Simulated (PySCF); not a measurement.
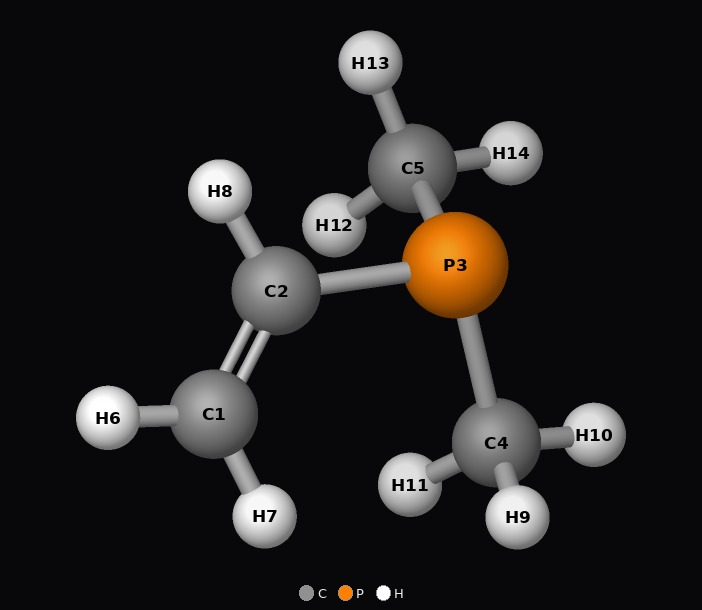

The computed structure is the end point of a PBE0-D3(BJ)/def2-TZVP optimisation. No frequency run is at hand to confirm it as a minimum. Properties computed with PBE0/pcJ-2 indirect spin-spin coupling, non-relativistic, gas phase (PySCF 2.14.0). Isotopes: 13C, 1H, 31P.

Give the spin–spin coupling constants of these pairs, with the number of bonds between them: C2/P3, P3/C5, P3/C4, C1/P3, P3/H8, P3/H10, P3/H9, P3/H12, P3/H11, P3/H14, P3/H13, P3/H6, P3/H7.

```json
{"pair": "C2, P3", "bonds apart": "1", "J (Hz)": "−35.5"}
{"pair": "P3, C5", "bonds apart": "1", "J (Hz)": "−29.2"}
{"pair": "P3, C4", "bonds apart": "1", "J (Hz)": "−29.9"}
{"pair": "C1, P3", "bonds apart": "2", "J (Hz)": "0.5"}
{"pair": "P3, H8", "bonds apart": "2", "J (Hz)": "36.1"}
{"pair": "P3, H10", "bonds apart": "2", "J (Hz)": "10.5"}
{"pair": "P3, H9", "bonds apart": "2", "J (Hz)": "9.5"}
{"pair": "P3, H12", "bonds apart": "2", "J (Hz)": "−3.4"}
{"pair": "P3, H11", "bonds apart": "2", "J (Hz)": "−3.9"}
{"pair": "P3, H14", "bonds apart": "2", "J (Hz)": "13.7"}
{"pair": "P3, H13", "bonds apart": "2", "J (Hz)": "8.7"}
{"pair": "P3, H6", "bonds apart": "3", "J (Hz)": "12.4"}
{"pair": "P3, H7", "bonds apart": "3", "J (Hz)": "6.8"}
```

Run time: the PBE0/pcJ-2 indirect spin-spin coupling run behind this (14 atoms in its input) took 65 s on 2 threads of Intel Xeon Platinum 8581C, with a peak memory of 2.3 GiB. The host was shared with other jobs, which can slow a run.
